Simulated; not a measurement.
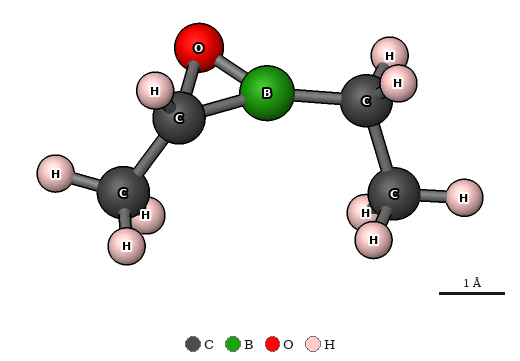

**Figure 1.** The starting structure (ball-and-stick view, seen at a tilt). Bond lengths as drawn: B–C 1.54 to 1.57 Å, B–O 1.36 Å, C–C 1.55 to 1.56 Å, C–H 1.10 to 1.11 Å and C–O 1.53 Å.

**Molecular dynamics of C4H9BO (part 1 of 3)**

System: C4H9BO.
Method: UKS B3LYP-D4/STO-3G.

It belongs to a series of runs on one base structure; here: dynamics from the start.

### The input
```yaml
crystal:
  periodic: [false, false, false]
  atoms:
    - { symbol: C, position_ang: [0.748849, -1.539133, 1.302886] }
    - { symbol: C, position_ang: [1.411442, -1.015844, -0.013825] }
    - { symbol: B, position_ang: [0.521317, 0.050484, -0.734863] }
    - { symbol: O, position_ang: [-0.070871, 0.284614, -1.93494] }
    - { symbol: C, position_ang: [-0.316238, 1.332826, -0.840849] }
    - { symbol: C, position_ang: [-1.783566, 1.464709, -0.374237] }
    - { symbol: H, position_ang: [1.408436, -2.263823, 1.805332] }
    - { symbol: H, position_ang: [-0.208395, -2.039254, 1.089588] }
    - { symbol: H, position_ang: [0.554323, -0.708791, 1.99871] }
    - { symbol: H, position_ang: [2.384596, -0.560422, 0.245073] }
    - { symbol: H, position_ang: [1.626595, -1.870619, -0.677474] }
    - { symbol: H, position_ang: [0.148219, 2.304489, -1.093232] }
    - { symbol: H, position_ang: [-1.81439, 2.034903, 0.568808] }
    - { symbol: H, position_ang: [-2.398422, 1.998662, -1.117855] }
    - { symbol: H, position_ang: [-2.233793, 0.476302, -0.193822] }
magnetization:
  spin_polarized: true
basis:
  gaussian: { orbitals: STO-3G }
hamiltonian:
  xc: b3lyp
  dispersion: d4
md:
  timestep: 0.5
  n_steps: 203
  ensemble: nve
  temperature: 1500.0
  initial_velocities: maxwell_boltzmann
  seed: 937690
```

Run on 1 thread of Intel Xeon (Sapphire Rapids), 64 GiB of memory available, shared host.

Command:
```bash
dft run input.yaml --threads 1 --pin off --max-ram 2048MiB --backend cpu --events-out ev --progress --plain --runs-dir out
```

### Log
```
Engine: dft, x86_64-unknown-linux-gnu
Functional definition: B3LYP
  parameter a0 = 0.2
  parameter ax = 0.72
  parameter ac = 0.81
  exchange = (1 - a0 - ax)*slater_x + ax*b88_x + a0*exact_x
  correlation = (1 - ac)*vwn_rpa_c + ac*lyp_c
595 factors; integrals over basis functions are off by at most 2.5e-5 eV
mean field evaluation 1: about -6930.4980 eV, gradient 1.0e1 eV
mean field evaluation 2: about -6928.6186 eV, gradient 2.2e1 eV
mean field evaluation 4: about -6931.1542 eV, gradient 4.2e-1 eV
mean field evaluation 8: about -6931.0436 eV, gradient 8.2e-3 eV
mean field -6931.04358493 eV, -254.7111537161 hartree, gradient 8.0e-6 eV, S^2 0.000000; 0 other end points of the search recorded, 0 dependent functions left out
the calculation of the forces begins
reference -6931.04380489 eV, -254.7111617996 hartree; 23, 23 occupied and 16, 16 virtual orbitals, 595 factors
md step     0: t =     0.00 fs  T =  1500.0 K  F+E_penalty+E_count = -6931.45810073 eV  E_kin = 2.520570 eV  conserved = -6928.93753075 eV  (25 SCF iters)
these checks for a lower state are left out or cut short: starts, cluster_reference, orbital_swaps, neighbouring_geometries, increment
595 factors; integrals over basis functions are off by at most 2.3e-5 eV
mean field evaluation 16: about -6931.1079 eV, gradient 7.5e-3 eV
mean field -6930.99235723 eV, -254.7092711327 hartree, gradient 7.0e-6 eV, S^2 0.000000; 0 other end points of the search recorded, 0 dependent functions left out
the calculation of the forces begins
reference -6930.99257686 eV, -254.7092792042 hartree; 23, 23 occupied and 16, 16 virtual orbitals, 595 factors
md step     1: t =     0.50 fs  T =  1470.2 K  F+E_penalty+E_count = -6931.40668251 eV  E_kin = 2.470461 eV  conserved = -6928.93622124 eV  (28 SCF iters, 3 dispersion substeps)
[... from here on the SCF iterations and repeated set-up lines of each step are left out, up to the last step ...]
md step     2: t =     1.00 fs  T =  1388.6 K  F+E_penalty+E_count = -6931.26760430 eV  E_kin = 2.333453 eV  conserved = -6928.93415110 eV  (28 SCF iters, 3 dispersion substeps)
md step     3: t =     1.50 fs  T =  1273.4 K  F+E_penalty+E_count = -6931.07177325 eV  E_kin = 2.139782 eV  conserved = -6928.93199174 eV  (28 SCF iters, 3 dispersion substeps)
md step     4: t =     2.00 fs  T =  1144.1 K  F+E_penalty+E_count = -6930.85262471 eV  E_kin = 1.922475 eV  conserved = -6928.93014985 eV  (28 SCF iters, 3 dispersion substeps)
md step     5: t =     2.50 fs  T =  1017.9 K  F+E_penalty+E_count = -6930.63927882 eV  E_kin = 1.710457 eV  conserved = -6928.92882218 eV  (28 SCF iters, 3 dispersion substeps)
md step     6: t =     3.00 fs  T =   907.5 K  F+E_penalty+E_count = -6930.45297500 eV  E_kin = 1.524891 eV  conserved = -6928.92808415 eV  (28 SCF iters, 3 dispersion substeps)
md step     7: t =     3.50 fs  T =   819.8 K  F+E_penalty+E_count = -6930.30558067 eV  E_kin = 1.377627 eV  conserved = -6928.92795391 eV  (28 SCF iters, 3 dispersion substeps)
md step     8: t =     4.00 fs  T =   756.3 K  F+E_penalty+E_count = -6930.19921918 eV  E_kin = 1.270803 eV  conserved = -6928.92841594 eV  (28 SCF iters, 3 dispersion substeps)
md step     9: t =     4.50 fs  T =   712.5 K  F+E_penalty+E_count = -6930.12666026 eV  E_kin = 1.197264 eV  conserved = -6928.92939647 eV  (28 SCF iters, 3 dispersion substeps)
md step    10: t =     5.00 fs  T =   679.7 K  F+E_penalty+E_count = -6930.07285997 eV  E_kin = 1.142172 eV  conserved = -6928.93068795 eV  (29 SCF iters, 3 dispersion substeps)
md step    11: t =     5.50 fs  T =   646.8 K  F+E_penalty+E_count = -6930.01874663 eV  E_kin = 1.086900 eV  conserved = -6928.93184682 eV  (28 SCF iters, 3 dispersion substeps)
md step    12: t =     6.00 fs  T =   604.9 K  F+E_penalty+E_count = -6929.94858557 eV  E_kin = 1.016424 eV  conserved = -6928.93216203 eV  (28 SCF iters, 3 dispersion substeps)
md step    13: t =     6.50 fs  T =   553.4 K  F+E_penalty+E_count = -6929.86082609 eV  E_kin = 0.929882 eV  conserved = -6928.93094411 eV  (30 SCF iters, 3 dispersion substeps)
md step    14: t =     7.00 fs  T =   505.3 K  F+E_penalty+E_count = -6929.77743481 eV  E_kin = 0.849130 eV  conserved = -6928.92830513 eV  (29 SCF iters, 3 dispersion substeps)
md step    15: t =     7.50 fs  T =   484.7 K  F+E_penalty+E_count = -6929.74030255 eV  E_kin = 0.814457 eV  conserved = -6928.92584565 eV  (30 SCF iters, 3 dispersion substeps)
md step    16: t =     8.00 fs  T =   512.4 K  F+E_penalty+E_count = -6929.78666282 eV  E_kin = 0.860945 eV  conserved = -6928.92571767 eV  (28 SCF iters, 3 dispersion substeps)
md step    17: t =     8.50 fs  T =   589.0 K  F+E_penalty+E_count = -6929.91810875 eV  E_kin = 0.989722 eV  conserved = -6928.92838659 eV  (26 SCF iters, 3 dispersion substeps)
md step    18: t =     9.00 fs  T =   691.6 K  F+E_penalty+E_count = -6930.09425567 eV  E_kin = 1.162224 eV  conserved = -6928.93203118 eV  (27 SCF iters, 3 dispersion substeps)
md step    19: t =     9.50 fs  T =   788.0 K  F+E_penalty+E_count = -6930.25864862 eV  E_kin = 1.324066 eV  conserved = -6928.93458283 eV  (30 SCF iters, 3 dispersion substeps)
md step    20: t =    10.00 fs  T =   853.5 K  F+E_penalty+E_count = -6930.36956345 eV  E_kin = 1.434220 eV  conserved = -6928.93534349 eV  (30 SCF iters, 3 dispersion substeps)
md step    21: t =    10.50 fs  T =   879.2 K  F+E_penalty+E_count = -6930.41216742 eV  E_kin = 1.477435 eV  conserved = -6928.93473235 eV  (27 SCF iters, 3 dispersion substeps)
md step    22: t =    11.00 fs  T =   869.0 K  F+E_penalty+E_count = -6930.39368956 eV  E_kin = 1.460257 eV  conserved = -6928.93343279 eV  (28 SCF iters, 3 dispersion substeps)
md step    23: t =    11.50 fs  T =   834.0 K  F+E_penalty+E_count = -6930.33339435 eV  E_kin = 1.401440 eV  conserved = -6928.93195389 eV  (28 SCF iters, 3 dispersion substeps)
md step    24: t =    12.00 fs  T =   787.8 K  F+E_penalty+E_count = -6930.25439361 eV  E_kin = 1.323801 eV  conserved = -6928.93059277 eV  (28 SCF iters, 3 dispersion substeps)
md step    25: t =    12.50 fs  T =   743.3 K  F+E_penalty+E_count = -6930.17847863 eV  E_kin = 1.248955 eV  conserved = -6928.92952412 eV  (29 SCF iters, 3 dispersion substeps)
md step    26: t =    13.00 fs  T =   710.6 K  F+E_penalty+E_count = -6930.12293462 eV  E_kin = 1.194060 eV  conserved = -6928.92887452 eV  (28 SCF iters, 3 dispersion substeps)
md step    27: t =    13.50 fs  T =   696.0 K  F+E_penalty+E_count = -6930.09829230 eV  E_kin = 1.169540 eV  conserved = -6928.92875242 eV  (28 SCF iters, 3 dispersion substeps)
md step    28: t =    14.00 fs  T =   700.6 K  F+E_penalty+E_count = -6930.10655651 eV  E_kin = 1.177319 eV  conserved = -6928.92923767 eV  (28 SCF iters, 3 dispersion substeps)
md step    29: t =    14.50 fs  T =   719.9 K  F+E_penalty+E_count = -6930.14009969 eV  E_kin = 1.209770 eV  conserved = -6928.93032937 eV  (28 SCF iters, 3 dispersion substeps)
md step    30: t =    15.00 fs  T =   744.0 K  F+E_penalty+E_count = -6930.18205864 eV  E_kin = 1.250208 eV  conserved = -6928.93185080 eV  (28 SCF iters, 3 dispersion substeps)
md step    31: t =    15.50 fs  T =   759.5 K  F+E_penalty+E_count = -6930.20964686 eV  E_kin = 1.276309 eV  conserved = -6928.93333834 eV  (28 SCF iters, 3 dispersion substeps)
md step    32: t =    16.00 fs  T =   754.5 K  F+E_penalty+E_count = -6930.20188502 eV  E_kin = 1.267879 eV  conserved = -6928.93400641 eV  (28 SCF iters, 3 dispersion substeps)
md step    33: t =    16.50 fs  T =   725.2 K  F+E_penalty+E_count = -6930.15167954 eV  E_kin = 1.218632 eV  conserved = -6928.93304719 eV  (28 SCF iters, 3 dispersion substeps)
md step    34: t =    17.00 fs  T =   682.3 K  F+E_penalty+E_count = -6930.07704289 eV  E_kin = 1.146597 eV  conserved = -6928.93044596 eV  (28 SCF iters, 3 dispersion substeps)
md step    35: t =    17.50 fs  T =   649.7 K  F+E_penalty+E_count = -6930.01949978 eV  E_kin = 1.091797 eV  conserved = -6928.92770314 eV  (28 SCF iters, 3 dispersion substeps)
md step    36: t =    18.00 fs  T =   651.0 K  F+E_penalty+E_count = -6930.02092356 eV  E_kin = 1.093943 eV  conserved = -6928.92698081 eV  (26 SCF iters, 3 dispersion substeps)
md step    37: t =    18.50 fs  T =   692.5 K  F+E_penalty+E_count = -6930.09249370 eV  E_kin = 1.163644 eV  conserved = -6928.92884977 eV  (28 SCF iters, 3 dispersion substeps)
md step    38: t =    19.00 fs  T =   758.7 K  F+E_penalty+E_count = -6930.20652653 eV  E_kin = 1.274823 eV  conserved = -6928.93170374 eV  (30 SCF iters, 3 dispersion substeps)
md step    39: t =    19.50 fs  T =   824.4 K  F+E_penalty+E_count = -6930.31898080 eV  E_kin = 1.385277 eV  conserved = -6928.93370398 eV  (29 SCF iters, 3 dispersion substeps)
md step    40: t =    20.00 fs  T =   870.3 K  F+E_penalty+E_count = -6930.39668176 eV  E_kin = 1.462398 eV  conserved = -6928.93428383 eV  (30 SCF iters, 3 dispersion substeps)
md step    41: t =    20.50 fs  T =   888.8 K  F+E_penalty+E_count = -6930.42743527 eV  E_kin = 1.493595 eV  conserved = -6928.93384059 eV  (30 SCF iters, 3 dispersion substeps)
md step    42: t =    21.00 fs  T =   882.3 K  F+E_penalty+E_count = -6930.41552158 eV  E_kin = 1.482607 eV  conserved = -6928.93291501 eV  (29 SCF iters, 3 dispersion substeps)
md step    43: t =    21.50 fs  T =   858.2 K  F+E_penalty+E_count = -6930.37387836 eV  E_kin = 1.442041 eV  conserved = -6928.93183783 eV  (30 SCF iters, 3 dispersion substeps)
md step    44: t =    22.00 fs  T =   826.0 K  F+E_penalty+E_count = -6930.31875207 eV  E_kin = 1.387985 eV  conserved = -6928.93076717 eV  (30 SCF iters, 3 dispersion substeps)
md step    45: t =    22.50 fs  T =   795.7 K  F+E_penalty+E_count = -6930.26680925 eV  E_kin = 1.336994 eV  conserved = -6928.92981485 eV  (29 SCF iters, 3 dispersion substeps)
md step    46: t =    23.00 fs  T =   776.0 K  F+E_penalty+E_count = -6930.23303899 eV  E_kin = 1.303921 eV  conserved = -6928.92911832 eV  (28 SCF iters, 3 dispersion substeps)
md step    47: t =    23.50 fs  T =   773.4 K  F+E_penalty+E_count = -6930.22840816 eV  E_kin = 1.299565 eV  conserved = -6928.92884288 eV  (28 SCF iters, 3 dispersion substeps)
md step    48: t =    24.00 fs  T =   790.3 K  F+E_penalty+E_count = -6930.25721683 eV  E_kin = 1.328076 eV  conserved = -6928.92914123 eV  (28 SCF iters, 3 dispersion substeps)
md step    49: t =    24.50 fs  T =   824.0 K  F+E_penalty+E_count = -6930.31478717 eV  E_kin = 1.384701 eV  conserved = -6928.93008656 eV  (28 SCF iters, 3 dispersion substeps)
md step    50: t =    25.00 fs  T =   865.9 K  F+E_penalty+E_count = -6930.38657474 eV  E_kin = 1.454994 eV  conserved = -6928.93158044 eV  (28 SCF iters, 3 dispersion substeps)
md step    51: t =    25.50 fs  T =   902.7 K  F+E_penalty+E_count = -6930.45016524 eV  E_kin = 1.516931 eV  conserved = -6928.93323467 eV  (28 SCF iters, 3 dispersion substeps)
md step    52: t =    26.00 fs  T =   920.9 K  F+E_penalty+E_count = -6930.48176515 eV  E_kin = 1.547447 eV  conserved = -6928.93431767 eV  (28 SCF iters, 3 dispersion substeps)
md step    53: t =    26.50 fs  T =   912.6 K  F+E_penalty+E_count = -6930.46751443 eV  E_kin = 1.533525 eV  conserved = -6928.93398977 eV  (28 SCF iters, 3 dispersion substeps)
md step    54: t =    27.00 fs  T =   882.8 K  F+E_penalty+E_count = -6930.41540835 eV  E_kin = 1.483377 eV  conserved = -6928.93203132 eV  (29 SCF iters, 3 dispersion substeps)
md step    55: t =    27.50 fs  T =   849.5 K  F+E_penalty+E_count = -6930.35705064 eV  E_kin = 1.427474 eV  conserved = -6928.92957646 eV  (27 SCF iters, 3 dispersion substeps)
md step    56: t =    28.00 fs  T =   834.0 K  F+E_penalty+E_count = -6930.32998387 eV  E_kin = 1.401455 eV  conserved = -6928.92852934 eV  (29 SCF iters, 3 dispersion substeps)
md step    57: t =    28.50 fs  T =   845.4 K  F+E_penalty+E_count = -6930.35024370 eV  E_kin = 1.420596 eV  conserved = -6928.92964789 eV  (28 SCF iters, 3 dispersion substeps)
md step    58: t =    29.00 fs  T =   874.5 K  F+E_penalty+E_count = -6930.40139394 eV  E_kin = 1.469546 eV  conserved = -6928.93184795 eV  (29 SCF iters, 3 dispersion substeps)
md step    59: t =    29.50 fs  T =   902.1 K  F+E_penalty+E_count = -6930.44949242 eV  E_kin = 1.515831 eV  conserved = -6928.93366163 eV  (29 SCF iters, 3 dispersion substeps)
md step    60: t =    30.00 fs  T =   910.7 K  F+E_penalty+E_count = -6930.46479157 eV  E_kin = 1.530317 eV  conserved = -6928.93447409 eV  (28 SCF iters, 3 dispersion substeps)
md step    61: t =    30.50 fs  T =   891.4 K  F+E_penalty+E_count = -6930.43227534 eV  E_kin = 1.497908 eV  conserved = -6928.93436734 eV  (29 SCF iters, 3 dispersion substeps)
md step    62: t =    31.00 fs  T =   843.9 K  F+E_penalty+E_count = -6930.35159994 eV  E_kin = 1.418007 eV  conserved = -6928.93359322 eV  (28 SCF iters, 3 dispersion substeps)
md step    63: t =    31.50 fs  T =   774.3 K  F+E_penalty+E_count = -6930.23355721 eV  E_kin = 1.301173 eV  conserved = -6928.93238421 eV  (29 SCF iters, 3 dispersion substeps)
md step    64: t =    32.00 fs  T =   693.5 K  F+E_penalty+E_count = -6930.09633797 eV  E_kin = 1.165370 eV  conserved = -6928.93096828 eV  (29 SCF iters, 3 dispersion substeps)
md step    65: t =    32.50 fs  T =   614.2 K  F+E_penalty+E_count = -6929.96175520 eV  E_kin = 1.032166 eV  conserved = -6928.92958970 eV  (29 SCF iters, 3 dispersion substeps)
md step    66: t =    33.00 fs  T =   549.1 K  F+E_penalty+E_count = -6929.85122193 eV  E_kin = 0.922722 eV  conserved = -6928.92849979 eV  (30 SCF iters, 3 dispersion substeps)
md step    67: t =    33.50 fs  T =   508.1 K  F+E_penalty+E_count = -6929.78167956 eV  E_kin = 0.853750 eV  conserved = -6928.92792988 eV  (30 SCF iters, 3 dispersion substeps)
md step    68: t =    34.00 fs  T =   496.2 K  F+E_penalty+E_count = -6929.76192768 eV  E_kin = 0.833875 eV  conserved = -6928.92805308 eV  (29 SCF iters, 3 dispersion substeps)
md step    69: t =    34.50 fs  T =   512.4 K  F+E_penalty+E_count = -6929.78997759 eV  E_kin = 0.861046 eV  conserved = -6928.92893124 eV  (30 SCF iters, 3 dispersion substeps)
md step    70: t =    35.00 fs  T =   548.6 K  F+E_penalty+E_count = -6929.85230964 eV  E_kin = 0.921870 eV  conserved = -6928.93043933 eV  (30 SCF iters, 3 dispersion substeps)
md step    71: t =    35.50 fs  T =   591.6 K  F+E_penalty+E_count = -6929.92622298 eV  E_kin = 0.994049 eV  conserved = -6928.93217408 eV  (28 SCF iters, 3 dispersion substeps)
md step    72: t =    36.00 fs  T =   626.7 K  F+E_penalty+E_count = -6929.98647964 eV  E_kin = 1.053045 eV  conserved = -6928.93343429 eV  (28 SCF iters, 3 dispersion substeps)
md step    73: t =    36.50 fs  T =   644.3 K  F+E_penalty+E_count = -6930.01613736 eV  E_kin = 1.082692 eV  conserved = -6928.93344576 eV  (28 SCF iters, 3 dispersion substeps)
md step    74: t =    37.00 fs  T =   646.1 K  F+E_penalty+E_count = -6930.01766450 eV  E_kin = 1.085704 eV  conserved = -6928.93196028 eV  (26 SCF iters, 3 dispersion substeps)
md step    75: t =    37.50 fs  T =   646.1 K  F+E_penalty+E_count = -6930.01550193 eV  E_kin = 1.085678 eV  conserved = -6928.92982411 eV  (30 SCF iters, 3 dispersion substeps)
md step    76: t =    38.00 fs  T =   663.0 K  F+E_penalty+E_count = -6930.04275577 eV  E_kin = 1.114175 eV  conserved = -6928.92858088 eV  (28 SCF iters, 3 dispersion substeps)
md step    77: t =    38.50 fs  T =   707.9 K  F+E_penalty+E_count = -6930.11857636 eV  E_kin = 1.189470 eV  conserved = -6928.92910664 eV  (28 SCF iters, 3 dispersion substeps)
md step    78: t =    39.00 fs  T =   776.1 K  F+E_penalty+E_count = -6930.23516518 eV  E_kin = 1.304205 eV  conserved = -6928.93095983 eV  (28 SCF iters, 3 dispersion substeps)
md step    79: t =    39.50 fs  T =   851.3 K  F+E_penalty+E_count = -6930.36364384 eV  E_kin = 1.430495 eV  conserved = -6928.93314879 eV  (28 SCF iters, 3 dispersion substeps)
md step    80: t =    40.00 fs  T =   913.1 K  F+E_penalty+E_count = -6930.46910585 eV  E_kin = 1.534285 eV  conserved = -6928.93482092 eV  (28 SCF iters, 3 dispersion substeps)
md step    81: t =    40.50 fs  T =   945.2 K  F+E_penalty+E_count = -6930.52377238 eV  E_kin = 1.588228 eV  conserved = -6928.93554473 eV  (28 SCF iters, 3 dispersion substeps)
md step    82: t =    41.00 fs  T =   940.0 K  F+E_penalty+E_count = -6930.51464588 eV  E_kin = 1.579473 eV  conserved = -6928.93517248 eV  (28 SCF iters, 3 dispersion substeps)
md step    83: t =    41.50 fs  T =   899.9 K  F+E_penalty+E_count = -6930.44612119 eV  E_kin = 1.512245 eV  conserved = -6928.93387578 eV  (28 SCF iters, 3 dispersion substeps)
md step    84: t =    42.00 fs  T =   836.4 K  F+E_penalty+E_count = -6930.33748040 eV  E_kin = 1.405422 eV  conserved = -6928.93205862 eV  (28 SCF iters, 3 dispersion substeps)
md step    85: t =    42.50 fs  T =   765.6 K  F+E_penalty+E_count = -6930.21665038 eV  E_kin = 1.286454 eV  conserved = -6928.93019651 eV  (29 SCF iters, 3 dispersion substeps)
md step    86: t =    43.00 fs  T =   704.6 K  F+E_penalty+E_count = -6930.11264710 eV  E_kin = 1.183936 eV  conserved = -6928.92871119 eV  (28 SCF iters, 3 dispersion substeps)
md step    87: t =    43.50 fs  T =   667.0 K  F+E_penalty+E_count = -6930.04874740 eV  E_kin = 1.120836 eV  conserved = -6928.92791152 eV  (28 SCF iters, 3 dispersion substeps)
```

The B3LYP-D4/STO-3G dynamics run behind this (15 atoms in its input) took 11 min (wall time) on one thread of Intel Xeon Platinum 8488C (Sapphire Rapids). The machine was shared, and the program was a development build.
